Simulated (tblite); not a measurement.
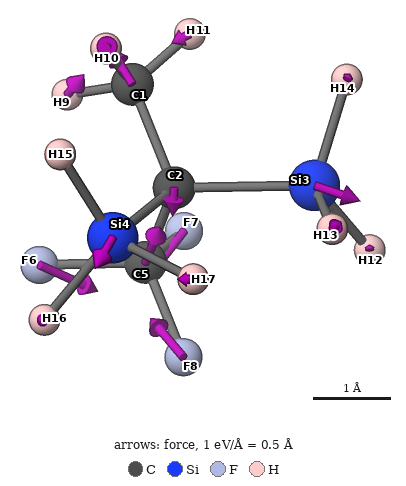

Starting geometry of C₃H₉F₃Si₂ with the computed forces as purple arrows. A ball-and-stick model, seen from a free direction.

Method: tblite, GFN2-xTB geometry optimisation, gas phase. 

What follows when this structure is relaxed?

Answer. It isn't relaxed: the largest force vector, on F6, is 1.98 eV/Å. The final displacements have little in common with the starting forces (cosine between the two patterns 0.15). The atom that moves furthest after the best rigid fit is H12 (1.41 Å). Largest moves by element: H 1.41 Å, F 0.46 Å, C 0.29 Å, Si 0.20 Å. Near-neighbour distances that change, for instance: C2–Si3 1.872 → 1.919 Å, C5–F6 1.391 → 1.351 Å, C2–C5 1.527 → 1.493 Å, C1–C2 1.499 → 1.532 Å. Bond angles that change, for instance: Si3–C2–Si4 105.6° → 113.4°, C2–C5–F6 106.1° → 113.8°, F7–C5–F8 111.5° → 105.2°. Among other motions, groups turn about C2–Si3 by about 55°, C2–Si4 by about 50°, C1–C2 by about 35°. Over 163 geometry steps the energy falls by 0.873 eV.

Time and hardware: the GFN2-xTB geometry optimisation behind this (17 atoms in its input) took 1.3 s of wall time on one thread of Arm Neoverse V1, with a peak memory of 0.18 GiB. The host was shared with other jobs, which can slow a run.
